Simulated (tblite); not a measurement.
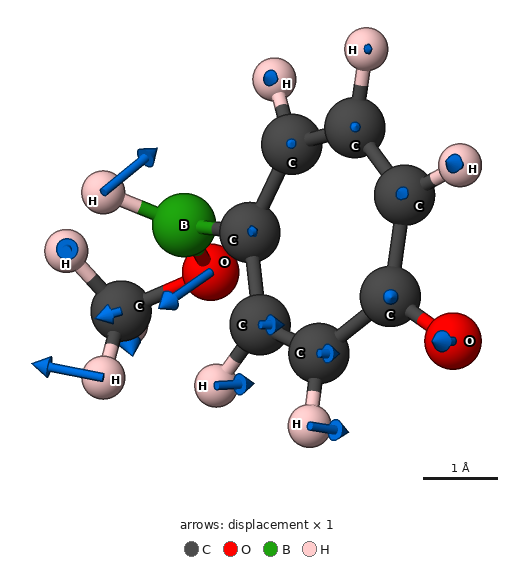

A relaxation of C8H9BO2. The starting structure is drawn; blue arrows show the displacements, at their true length. The two geometries are superimposed by the best rigid fit.

Style: ball-and-stick. Shown from a free direction.

These are results of GFN2-xTB geometry optimisation, gas phase in tblite 0.8.0, not measurements. 

> Describe the change and its energy.

The atom that moves furthest after the best rigid fit is an H atom (1.15 Å). Largest moves by element: H 1.15 Å, O 1.11 Å, C 0.40 Å, B 0.04 Å. Among the contacts that change: B–O 1.445 → 1.327 Å, C–C 1.383 → 1.459 Å, C–C 1.391 → 1.433 Å, C–C 1.389 → 1.352 Å. Bond angles that change, for instance: C–O–B 105.1° → 125.3°, C–C–C 130.2° → 120.8°, O–C–H 102.9° → 111.8°. Among other motions, torsion angles change about B–C by about 70°, C–O by about 40°, B–O by about 35°. Over 117 geometry steps the energy falls by 1.496 eV. The run took 0.75 s on 2 threads of Intel(R) Xeon(R) 6975P-C, with other jobs on the host.
